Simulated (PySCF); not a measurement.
# Run report: Ho, atomic calculation

System: Ho, configuration 1s2 2s2 2p6 3s2 3p6 3d10 4s2 4p6 4d10 4f11 5s2 5p6 6s1 6p1, multiplicity 6.
Method: unrestricted TPSSh, x2c-TZVPPall, spin-free X2C-1e, Gaussian nucleus (PySCF).

### The input
```python
from pyscf import gto, scf, dft, mp, cc
import basis_set_exchange as bse
mol = gto.M(atom="Ho 0 0 0", charge=0, spin=5, symmetry="D2h",
            basis=gto.basis.parse(bse.get_basis("x2c-TZVPPall", elements=["Ho"], fmt="nwchem")),
            nucmod="G")
mf = dft.UKS(mol, xc="TPSSH").sfx2c1e()
mf.irrep_nelec = {'Ag': (10, 9), 'B1g': (2, 2), 'B2g': (2, 2), 'B3g': (2, 2), 'Au': (1, 1), 'B1u': (7, 6), 'B2u': (6, 5), 'B3u': (6, 4)}
mf.kernel()
```

The script is an equivalent of what the driver set up; the driver started from orbitals of its own, so the log can be shorter than this script's would be, and it computed the properties (radii, ⟨L²⟩, response) afterwards. It held the occupations shell by shell, which the script's counts by irreducible representation don't always enforce.

### The program's output (extracts)
```
damping factor = 0
level_shift factor = 0
DIIS = <class 'pyscf.scf.diis.CDIIS'>
diis_start_cycle = 1
diis_space = 10
diis_damp = 0
SCF conv_tol = 1e-09
SCF conv_tol_grad = None
number electrons alpha = 36  beta = 31
XC functionals = TPSSH
    V. N. Staroverov, G. E. Scuseria, J. Tao, and J. P. Perdew.,  J. Chem. Phys. 119, 12129 (2003)
cycle= 1 E= -12615.4480411471  delta_E= 0.00147  |g|= 0.662  |ddm|= 0.409
cycle= 2 E= -12615.2803871224  delta_E= 0.168  |g|= 1.53  |ddm|= 0.68
cycle= 3 E= -12615.4902335797  delta_E= -0.21  |g|= 0.0507  |ddm|= 0.441
cycle= 4 E= -12615.4905744181  delta_E= -0.000341  |g|= 0.00861  |ddm|= 0.0302
cycle= 5 E= -12615.4905839697  delta_E= -9.55e-06  |g|= 0.000384  |ddm|= 0.00545
cycle= 6 E= -12615.4905840964  delta_E= -1.27e-07  |g|= 7.07e-05  |ddm|= 0.00107
cycle= 7 E= -12615.4905841096  delta_E= -1.31e-08  |g|= 1.08e-05  |ddm|= 0.000451
cycle= 8 E= -12615.4905841098  delta_E= -2.47e-10  |g|= 8.79e-07  |ddm|= 6.96e-05
converged SCF energy = -12615.4905841098  <S^2> = 8.7515122  2S+1 = 6.0005041
```

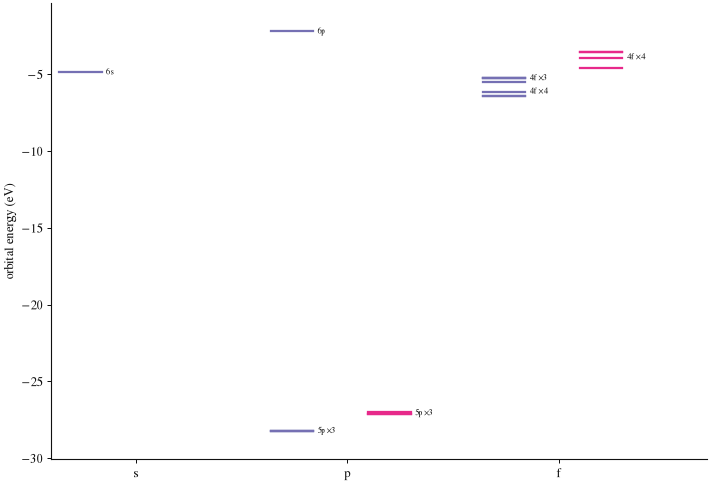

Fig. 1: Orbital energies of the mean field, from the top down to −28.2 eV, by angular momentum, α spin at the left of each column and β at the right; ×n counts the orbitals under one label. Empty levels that the record names by l alone aren't drawn. The highest filled orbital is 6p α at −2.21 eV, the lowest empty one s β at −2.92 eV.

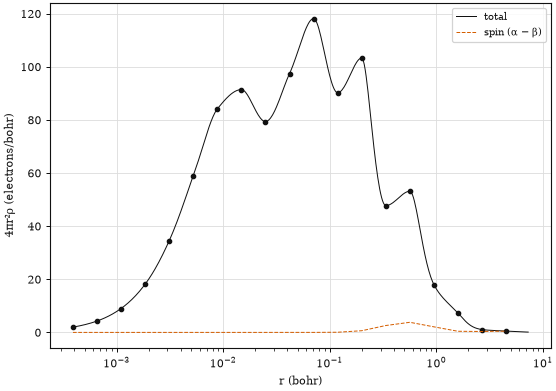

Fig. 2: Spherically averaged radial density 4πr²ρ of the mean field and its spin part; markers are the stored points, which are sparse, and the line is a monotone interpolation between them. The largest stored value is 118 electrons/bohr at r = 0.071 bohr. Root-mean-square radii of the shells: 4d 0.644, 4f 0.968, 5s 1.36, 5p 1.63, 6s 4.30, 6p 5.44 bohr.

### Key numbers

- outcome: converged
- total energy: −12615.4906 hartree
- ⟨S²⟩: 8.752
- ⟨L²⟩: 36.03
- SCF iterations: 8
- hardware: 1 CPU thread, shared host
- CPU time: 20 s (integrals apart)

### Notes

Radii and densities are those of the two-component orbitals, without the picture-change correction, so the innermost s shells come out slightly too small (about 1 % for 1s near Z = 40, more for heavier atoms). This is not the ground configuration of the species. ⟨L²⟩ departs from that of the intended term, so the determinant mixes terms.
